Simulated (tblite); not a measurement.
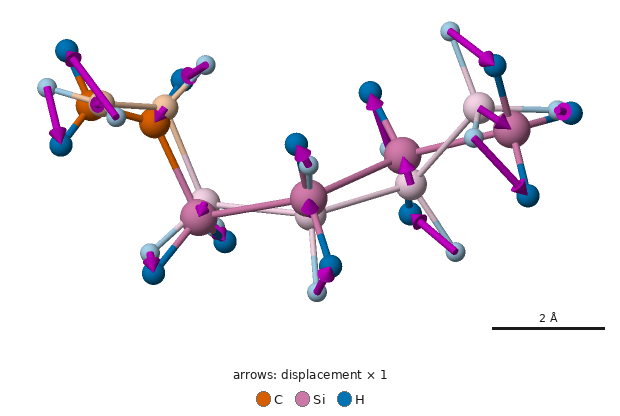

This is a relaxation of C2H12Si4 (charge +1, multiplicity 2). The starting structure is drawn faded, the final one solid; purple arrows show the displacements, at their true length. The two geometries are superimposed by the best rigid fit.

The picture is a ball-and-stick view, seen at a tilt.

Computed with GFN2-xTB geometry optimisation, gas phase (tblite 0.8.0). 

> Which element moves most?

Hydrogen: up to 2.09 Å, against 0.71 Å for silicon.

> Describe the change and its energy.

After 260 geometry steps the energy has fallen by 314.9 kJ/mol. The atom that moves furthest after the best rigid fit is an H atom (2.09 Å). By element the largest moves are H 2.09 Å, Si 0.71 Å, C 0.40 Å. Near-neighbour distances that change, for instance: Si–Si 2.233 → 2.426 Å, C–C 1.507 → 1.328 Å, Si–Si 2.252 → 2.395 Å, Si–Si 2.244 → 2.374 Å. Bond angles that change, for instance: C–C–Si 111.4° → 124.4°, C–C–H 107.6° → 118.4°, C–Si–Si 112.2° → 103.3°. Among other motions, groups turn about Si–Si by about 45°. Cost: 2.6 s on 1 thread of Arm Neoverse V1, with other jobs on the host.
